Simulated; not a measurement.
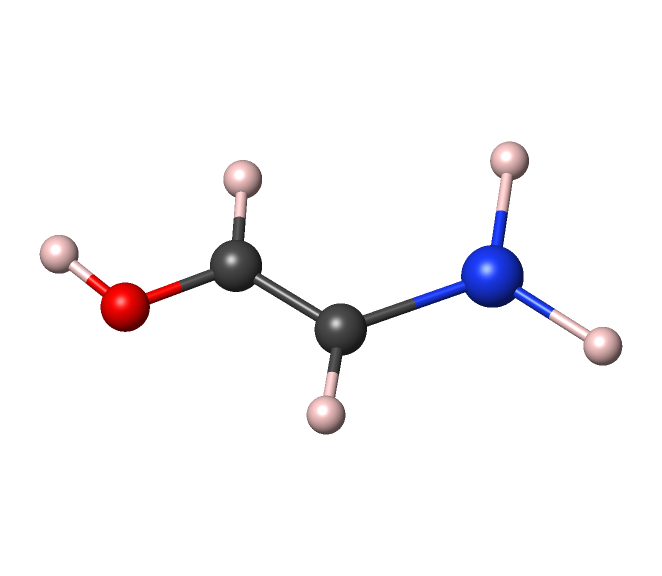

(Drawn from a calculation with the program.)

A ball-and-stick model of a molecule. Every bond is drawn as one stick, whatever its order. Colours: carbon dark grey, silicon blue, oxygen red, hydrogen pink.

State: charge +1, singlet.

Describe the molecule.

It has 9 atoms: 2 carbon, 5 hydrogen, 1 oxygen and 1 silicon (C2H5OSi(+)). The point group is Cs. All atoms lie on one plane. Coordination: 2 C trigonal planar; 1 Si trigonal planar; 1 O bent.

Cost: the run behind this (9 atoms in its input) took 29 s of wall time on 2 threads of Arm Neoverse V2. The host was shared, so the time is rough. The program was a development build.
